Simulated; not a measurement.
# 6 CF4 in a periodic box: molecular dynamics

Purpose: to see how the packed molecules move, order and perhaps react. The start is relaxed first. Runs: 230 steps of 1.5 fs under a Langevin thermostat at 700 K; 310 steps of 1 fs under a Nosé-Hoover thermostat at 700 K. The molecules were packed at random to 1.46 g/cm³.

Program: an electronic-structure code. Level of theory: DFT PBE+D3(BJ), plane waves, PAW, scalar-relativistic, no spin polarisation. These are calculated values, not measurements.

## Step 1: Starting point

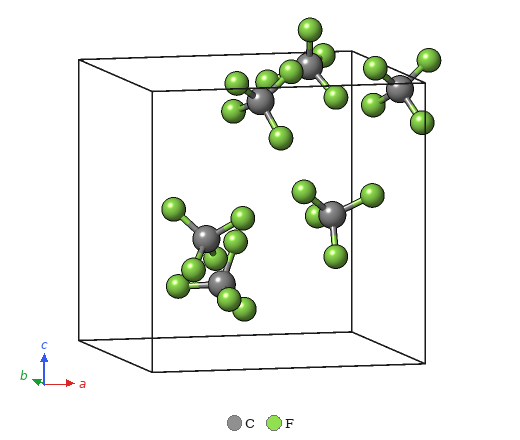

The starting structure, seen slightly off an axis (carbon grey, fluorine green). Each atom of the cell is drawn once.

Its coordinates follow in the input file.

## Step 2: Preparing the start

input.yaml reads:

```yaml
accuracy: low
crystal:
  lattice:
    - [8.437137, 0.0, 0.0]
    - [0.0, 8.437137, 0.0]
    - [0.0, 0.0, 8.437137]
  atoms:
    - { symbol: C, position: [0.7486846, 0.7002304, 0.9649523] }
    - { symbol: F, position: [0.8350928, 0.8303425, 0.9855742] }
    - { symbol: F, position: [0.7318878, 0.6259391, 1.1028633] }
    - { symbol: F, position: [0.6068205, 0.7397294, 0.9089596] }
    - { symbol: F, position: [0.8209373, 0.6049107, 0.8624122] }
    - { symbol: C, position: [0.7737349, 0.4783253, 0.4595057] }
    - { symbol: F, position: [0.7600814, 0.6338855, 0.43864] }
    - { symbol: F, position: [0.911773, 0.446503, 0.528452] }
    - { symbol: F, position: [0.6562359, 0.4271144, 0.5511148] }
    - { symbol: F, position: [0.7668491, 0.4057982, 0.3198161] }
    - { symbol: C, position: [0.4726188, 0.3348372, 0.8901698] }
    - { symbol: F, position: [0.5926043, 0.3652016, 0.9876493] }
    - { symbol: F, position: [0.3630848, 0.2509589, 0.9662455] }
    - { symbol: F, position: [0.4097496, 0.4704633, 0.8404323] }
    - { symbol: F, position: [0.5250364, 0.2527253, 0.7663523] }
    - { symbol: C, position: [0.2339579, 0.1856736, 0.4235952] }
    - { symbol: F, position: [0.2985976, 0.301705, 0.338865] }
    - { symbol: F, position: [0.1305454, 0.2465306, 0.5256884] }
    - { symbol: F, position: [0.1598825, 0.08534, 0.3273311] }
    - { symbol: F, position: [0.3468063, 0.1091186, 0.5024962] }
    - { symbol: C, position: [0.4981772, 0.9583376, 0.1668184] }
    - { symbol: F, position: [0.5991073, 1.0267617, 0.0670585] }
    - { symbol: F, position: [0.4838634, 0.8056877, 0.1305709] }
    - { symbol: F, position: [0.5522123, 0.9724908, 0.3141299] }
    - { symbol: F, position: [0.3575258, 1.0284104, 0.1555142] }
    - { symbol: C, position: [0.9545381, 0.2298258, 0.9303873] }
    - { symbol: F, position: [1.0728079, 0.2751502, 1.0240822] }
    - { symbol: F, position: [0.8447557, 0.1563268, 1.0162155] }
    - { symbol: F, position: [0.8910559, 0.3562542, 0.8610574] }
    - { symbol: F, position: [1.009533, 0.131572, 0.8201942] }
basis:
  ecutwfc: 420.0
kpoints:
  mp_grid: { grid: [1, 1, 1] }
hamiltonian:
  xc: pbe
  dispersion: d3bj
scf:
  occupations: { method: fermi_dirac, width: 0.05 }
  lower_state_search: "off"
relax:
  f_tol: 0.3
  max_steps: 15
  adjacent_minimum: "off"
```

Started as:

```console
> dft run input.yaml --threads 1 --pin off --max-ram 3072MiB --backend cpu --events-out ev --progress --plain --runs-dir out
```

The log of the run (excerpt; [...] marks lines left out):

```text
Warning: RAYON_NUM_THREADS=1 ignored (pool sized by the plan → 1); use --threads N
[...]
Pseudopotentials: kind: paw
Pseudopotential: C, paw, valence charge 4, recommended cutoff 420 eV (normal), C.paw
Pseudopotential: F, paw, valence charge 7, recommended cutoff 420 eV (normal), F.paw
Functional definition: PBE
[...]
Crystal: 30 atoms, lattice volume = 600.600 Å³
Basis set: ecut = 420 eV, 11753 PW (Γ), exchange–correlation on 120×120×120 points (8 copies of the dense FFT grid, shifted against one another)
Bands: 126, of which v1, the nominal top of the filled ones, is band 96 counted from 1 (95 counted from 0)
Symmetry: 1 space group operations
Space group: P1 (ITA 1), of the structure as read, at distance tolerance 8.4e-5 Å
k-points: 1
[...]
SCF iter   1: F=—  HF=-20895.569634 eV  |F-HF|=—  |Δ(HF+E_count)|=         —  Δρ=3.21e-3  dr2=4.02e-2  ethr=1.77e-3  ⟨swp⟩=6.0  Hψ=477  notcnv=0  defer=14
[...]
relax step   1: F+E_penalty+E_count = -20895.57310022 eV  Δ(F+E_penalty+E_count) = +0.000e0 eV  max|allowed force component| = 1.099e0 eV/Å  Δτ_max = 0.0000 Å  (6 SCF iters, dr2 threshold 1.00e-4 eV, accepted)
[...]
relax step   3: F+E_penalty+E_count = -20896.45165341 eV  Δ(F+E_penalty+E_count) = -3.149e-1 eV  max|allowed force component| = 3.269e-1 eV/Å  Δτ_max = 0.1949 Å  (7 SCF iters, accepted)
[...]
relax step   4: F+E_penalty+E_count = -20896.63349450 eV  Δ(F+E_penalty+E_count) = -1.818e-1 eV  max|allowed force component| = 3.912e-1 eV/Å  Δτ_max = 0.1945 Å  (8 SCF iters, accepted)
```

## Step 3: More of the same log: start relaxed

Output, continued (excerpt; [...] marks lines left out):

```text
[...]
relax step   5: F+E_penalty+E_count = -20896.76401779 eV  Δ(F+E_penalty+E_count) = -1.305e-1 eV  max|allowed force component| = 2.120e-1 eV/Å  Δτ_max = 0.2000 Å  (5 SCF iters, dr2 threshold 1.00e-4 eV, accepted)
[...]
relax step  10: F+E_penalty+E_count = -20896.95884590 eV  Δ(F+E_penalty+E_count) = -3.589e-2 eV  max|allowed force component| = 1.569e-1 eV/Å  Δτ_max = 0.1950 Å  (8 SCF iters, accepted)
[...]
relax step  11: F+E_penalty+E_count = -20896.98391311 eV  Δ(F+E_penalty+E_count) = -2.507e-2 eV  max|allowed force component| = 2.191e-1 eV/Å  Δτ_max = 0.1950 Å  (8 SCF iters, accepted)
Free energy (F): -20896.983913 eV
[...]
E sigma→0 (E₀):  -20896.983913 eV
Fermi energy:    -1.081632 eV
[...]
--- Forces (eV/Å), atoms counted from 1 ---
  atom   1  C      0.01895027     0.03986775     0.04618712
  atom   2  F     -0.03541545    -0.21911001    -0.03347745
[...]
    - { symbol: F, position: [0.3034139392737482, 0.08701631878170928, 0.5416041626433983] }
    - { symbol: C, position: [0.46993935308485885, 0.8902228129261694, 0.18901511820712644] }
    - { symbol: F, position: [0.5550313185028255, 0.9532974971747052, 0.07119934702263597] }
    - { symbol: F, position: [0.4636876598928124, 0.7328645000436764, 0.17108345688536417] }
    - { symbol: F, position: [0.537835327768487, 0.9253746786502473, 0.327535662259921] }
    - { symbol: F, position: [0.32292025818001335, 0.9492499012618991, 0.18555734955157588] }
    - { symbol: C, position: [0.9678904677035025, 0.2305010526180076, 0.9927686631197589] }
    - { symbol: F, position: [1.0394420304407261, 0.34758031857469546, 1.0731240596603628] }
    - { symbol: F, position: [0.8546151685378798, 0.16662733237338348, 1.0829152033169367] }
    - { symbol: F, position: [0.9035553241129778, 0.2892870218852629, 0.8598306436056968] }
    - { symbol: F, position: [1.0740698585499042, 0.11870921088372247, 0.954912197437498] }
```

Wall time 54 s (1 thread of Arm Neoverse V1, shared host); peak memory 0.55 GiB.

Relaxation path:

```
step  energy from step 1 (eV/cell)  largest force component (eV/Å)
   1                        0.0000                          1.0991
   2                       -0.5637                          0.3657
   3                       -0.8786                          0.3269
   4                       -1.0604                          0.3912
   5                       -1.1909                          0.2120
   6                       -1.1909                          0.2128
   7                       -1.2887                          0.3446
   8                       -1.3499                          0.0782
   9                       -1.3499                          0.0792
  10                       -1.3857                          0.1569
  11                       -1.4108                          0.2191
```

Step 1 is the start. Steps 6, 9 solve the same geometry again.

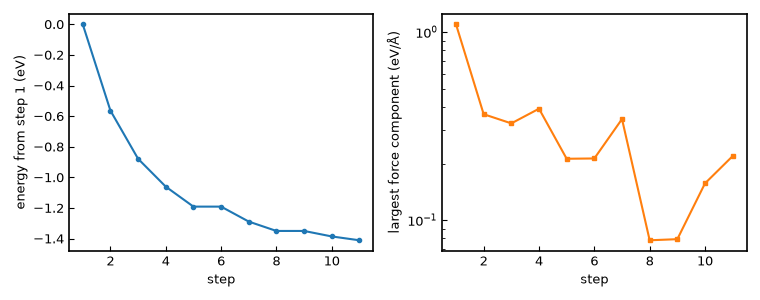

How energy and force went from step to step.

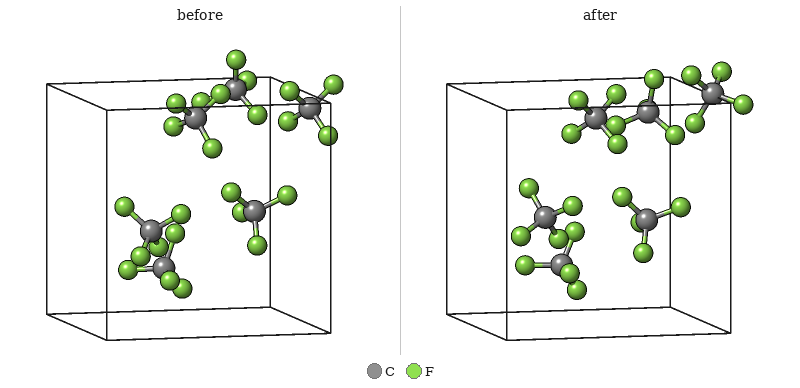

Before and after, at one scale. Each atom of the cell is drawn once.

The atom that moved most is F30, by 1.26 Å.

## Step 4: Run 1

230 steps of 1.5 fs under a Langevin thermostat at 700 K, from the relaxed start.

input.yaml reads:

```yaml
accuracy: low
crystal:
  lattice:
    - [8.437137, 0.0, 0.0]
    - [0.0, 8.437137, 0.0]
    - [0.0, 0.0, 8.437137]
  atoms:
    - { symbol: C, position: [0.81242849, 0.72700817, 0.86089582] }
    - { symbol: F, position: [0.85127848, 0.88093136, 0.85576835] }
    - { symbol: F, position: [0.82486152, 0.67456647, 1.01043834] }
    - { symbol: F, position: [0.6635831, 0.70875373, 0.80924109] }
    - { symbol: F, position: [0.91057478, 0.64408241, 0.76790465] }
    - { symbol: C, position: [0.74481518, 0.49871939, 0.42113704] }
    - { symbol: F, position: [0.75955891, 0.65422364, 0.39247173] }
    - { symbol: F, position: [0.88185392, 0.44275668, 0.4784797] }
    - { symbol: F, position: [0.62912551, 0.47556871, 0.52698287] }
    - { symbol: F, position: [0.70883284, 0.42258297, 0.28698644] }
    - { symbol: C, position: [0.47476715, 0.3388239, 0.88956204] }
    - { symbol: F, position: [0.58399466, 0.40599596, 0.98256573] }
    - { symbol: F, position: [0.37406876, 0.25563052, 0.97906769] }
    - { symbol: F, position: [0.39559177, 0.45161273, 0.81134844] }
    - { symbol: F, position: [0.54525191, 0.24210586, 0.78578866] }
    - { symbol: C, position: [0.21176515, 0.20184491, 0.48205591] }
    - { symbol: F, position: [0.29444114, 0.28609251, 0.37618873] }
    - { symbol: F, position: [0.16393792, 0.29690593, 0.59931341] }
    - { symbol: F, position: [0.08542561, 0.13721332, 0.41140129] }
    - { symbol: F, position: [0.30341394, 0.08701632, 0.54160416] }
    - { symbol: C, position: [0.46993935, 0.89022281, 0.18901512] }
    - { symbol: F, position: [0.55503132, 0.9532975, 0.07119935] }
    - { symbol: F, position: [0.46368766, 0.7328645, 0.17108346] }
    - { symbol: F, position: [0.53783533, 0.92537468, 0.32753566] }
    - { symbol: F, position: [0.32292026, 0.9492499, 0.18555735] }
    - { symbol: C, position: [0.96789047, 0.23050105, 0.99276866] }
    - { symbol: F, position: [1.03944203, 0.34758032, 1.07312406] }
    - { symbol: F, position: [0.85461517, 0.16662733, 1.0829152] }
    - { symbol: F, position: [0.90355532, 0.28928702, 0.85983064] }
    - { symbol: F, position: [1.07406986, 0.11870921, 0.9549122] }
basis:
  ecutwfc: 420.0
kpoints:
  mp_grid: { grid: [1, 1, 1] }
hamiltonian:
  xc: pbe
  dispersion: d3bj
scf:
  occupations: { method: fermi_dirac, width: 0.05 }
  lower_state_search: "off"
md:
  timestep: 1.5
  n_steps: 230
  ensemble: nvt_langevin
  temperature: 700.0
  initial_velocities: maxwell_boltzmann
  seed: 650801
  friction: 0.02
```

Started as:

```console
> dft run input.yaml --threads 1 --pin off --max-ram 3072MiB --backend cpu --events-out ev --progress --plain --runs-dir out
```

The log of the run (excerpt; [...] marks lines left out):

```text
Warning: md: disabling space-group detection — thermal motion breaks the input geometry's symmetry, so no spatial operation reduces the k-mesh or symmetrises the density; time reversal is kept, so that k and −k are solved as one point where they differ and the mesh holds both, and exact [...]
Warning: RAYON_NUM_THREADS=1 ignored (pool sized by the plan → 1); use --threads N
[...]
[... 4 set-up lines as earlier in the session ...]
[...]
Crystal: 30 atoms, lattice volume = 600.600 Å³
Basis set: ecut = 420 eV, 11753 PW (Γ), exchange–correlation on 120×120×120 points (8 copies of the dense FFT grid, shifted against one another)
Bands: 126, of which v1, the nominal top of the filled ones, is band 96 counted from 1 (95 counted from 0)
[... 1 set-up line as earlier in the session ...]
k-points: 1
[...]
SCF iter   1: F=—  HF=-20896.982242 eV  |F-HF|=—  |Δ(HF+E_count)|=         —  Δρ=2.71e-3  dr2=2.68e-2  ethr=1.77e-3  ⟨swp⟩=6.0  Hψ=482  notcnv=0  defer=16
[...]
md step     0: t =     0.00 fs  T =   676.7 K  F+E_penalty+E_count = -20896.98391311 eV  E_kin = 2.623978 eV  (7 SCF iters)
[...]
md step     1: t =     1.50 fs  T =   603.9 K  F+E_penalty+E_count = -20896.89760515 eV  E_kin = 2.341638 eV  (7 SCF iters)
[...]
md step     2: t =     3.00 fs  T =   613.1 K  F+E_penalty+E_count = -20896.66762087 eV  E_kin = 2.377580 eV  (7 SCF iters)
[... from here on, the SCF cycles and remarks between the steps are left out ...]
```

## Step 5: The output, continued: dynamics from the start

Output, continued (excerpt; [...] marks lines left out):

```text
md step     3: t =     4.50 fs  T =   490.4 K  F+E_penalty+E_count = -20896.37325796 eV  E_kin = 1.901816 eV  (7 SCF iters)
[...]
md step    19: t =    28.50 fs  T =   585.8 K  F+E_penalty+E_count = -20896.11062273 eV  E_kin = 2.271576 eV  (6 SCF iters)
[...]
md step    35: t =    52.50 fs  T =   719.8 K  F+E_penalty+E_count = -20895.89113400 eV  E_kin = 2.791422 eV  (6 SCF iters)
[...]
md step    51: t =    76.50 fs  T =   607.8 K  F+E_penalty+E_count = -20895.28889526 eV  E_kin = 2.357024 eV  (6 SCF iters)
[...]
md step    66: t =    99.00 fs  T =   669.3 K  F+E_penalty+E_count = -20895.41985406 eV  E_kin = 2.595304 eV  (6 SCF iters)
[...]
md step   230: t =   345.00 fs  T =   643.5 K  F+E_penalty+E_count = -20894.72546929 eV  E_kin = 2.495420 eV  (7 SCF iters)
SCF converged after 7 iterations
Free energy (F): -20894.725469 eV
[...]
E sigma→0 (E₀):  -20894.725469 eV
Fermi energy:    -0.966381 eV
[...]
--- Forces (eV/Å), atoms counted from 1 ---
  atom   1  C     -0.35173629     3.58888939    -0.27907093
  atom   2  F     -0.18562884    -1.51447382    -0.84737655
  atom   3  F      0.59833834    -0.65121703    -1.06470240
  atom   4  F      0.53363930    -0.13361552     0.65769349
  atom   5  F     -0.69461158    -1.05723168     1.56580909
  atom   6  C     -2.80509897     0.68735548    -0.03811890
  atom   7  F      0.46243344     0.20533632     1.72875065
  atom   8  F      1.66486644    -1.17066727     0.50532844
[...]
--- MD trajectory: 230 steps, t = 0.0 → 345.0 fs ---
  final state: T = 643.5 K   F+E_penalty+E_count = -20894.72546929 eV   E_kin = 2.495420 eV
```

Run time: 19 min. Hardware: 1 thread of Arm Neoverse V1, shared host; peak memory 0.58 GiB.

## Step 6: What the atoms did

The trajectory, every 17 steps (energies from step 0); msd is the mean square displacement from the start, the centre of mass held:

```
time (fs)  T (K)  potential energy change (meV/atom)  msd F (Å²)  msd C (Å²)
      0.0    677                                 0.0       0.000       0.000
     25.5    592                                29.8       0.023       0.007
     51.0    712                                37.4       0.075       0.037
     76.5    608                                56.5       0.162       0.066
    102.0    603                                59.0       0.266       0.114
    127.5    670                                57.7       0.358       0.152
    153.0    728                                79.4       0.406       0.185
    178.5    738                                63.9       0.389       0.182
    204.0    510                                56.9       0.381       0.198
    229.5    727                                57.8       0.364       0.227
    255.0    786                                67.9       0.362       0.208
    280.5    606                                73.4       0.350       0.223
    306.0    769                                71.0       0.417       0.276
    331.5    837                                43.1       0.488       0.281
    345.0    644                                75.3       0.505       0.309
```

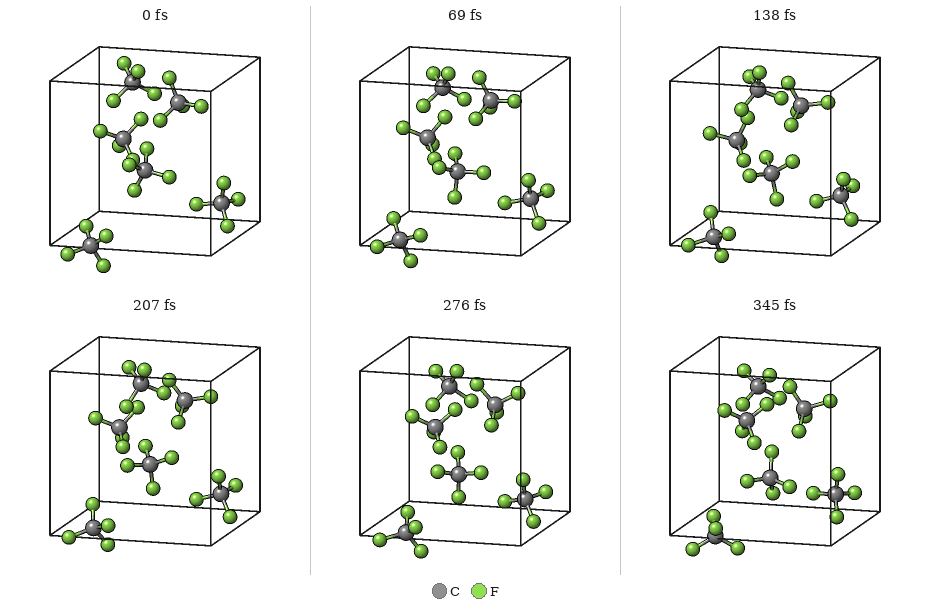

Six frames of the run, seen slightly off an axis. Each atom of the cell is drawn once. Atoms are followed across the cell's faces. Sticks are the contacts of the first frame, kept unless stretched by 40 %.

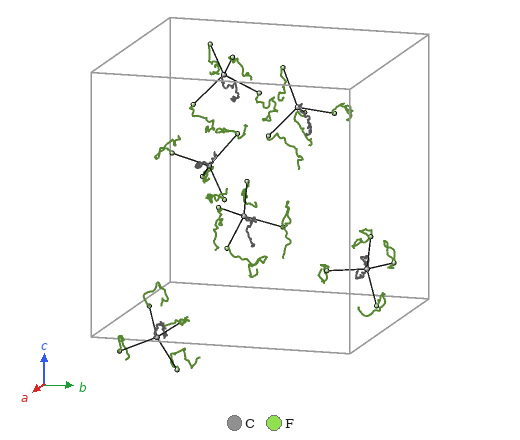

The track of every atom over the whole run, drawn from its starting place (pale balls).

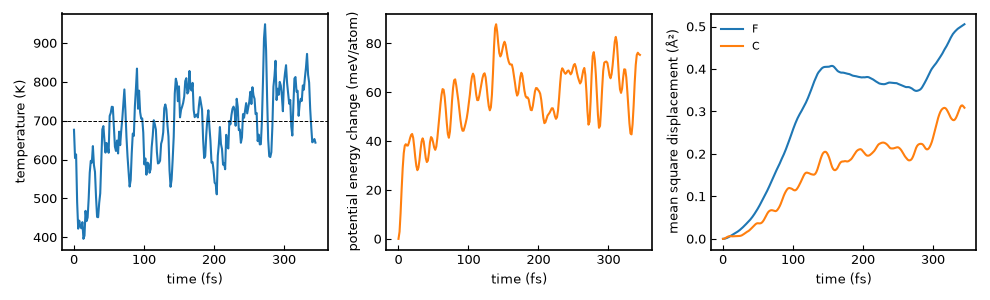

Traces against time; each panel has its own scale. The dashed line is the set temperature.

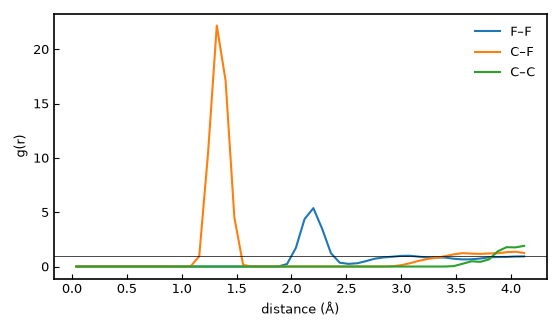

Pair distribution functions over the second half of the run, in bins of 0.08 Å, lightly smoothed, out to 4.2 Å.

First peaks of g(r) (not always the tallest), and, where a minimum follows, the mean number of second-named atoms round a first-named one up to the next minimum:

```csv
pair,peak (Å),height,minimum (Å),neighbours
F–F,2.20,5.4,2.52,3.2
C–F,1.32,22.2,1.64,4.0
```

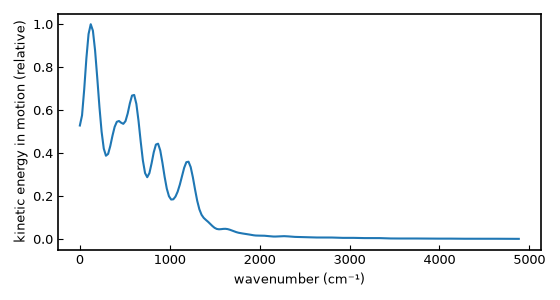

Power spectrum of the mass-weighted velocities; a run of 345 fs resolves no finer than about 190 cm⁻¹.

Maxima of the velocity power spectrum (cm⁻¹, relative height; resolution about 190 cm⁻¹): 120 (100), 440 (55), 600 (67), 870 (44), 1210 (36).

(Continued in part 2 of 2.)
